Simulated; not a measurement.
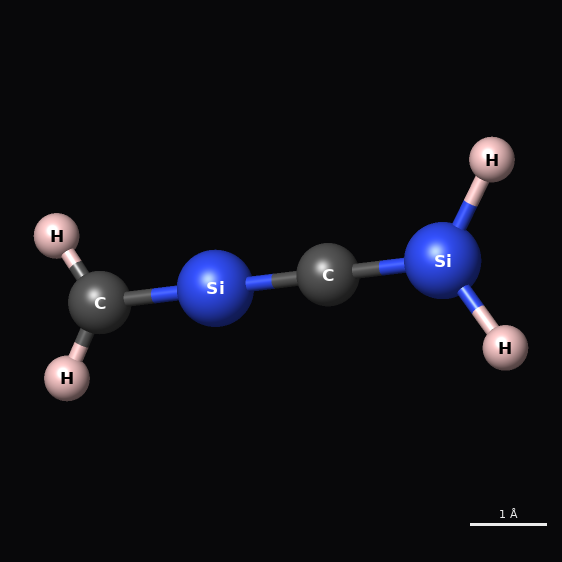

The picture comes from a calculation with the program.

A ball-and-stick model of a molecule.

Identify the structure.

It has 8 atoms: 2 carbon, 4 hydrogen and 2 silicon (C₂H₄Si₂). All atoms lie on one plane. Coordination: 1 C trigonal planar; 1 Si linear; 1 C linear; 1 Si trigonal planar.

The run behind this (8 atoms in its input) took 9.5 s of wall time on 2 threads of Arm Neoverse V2. The host was shared, and the program was a development build.
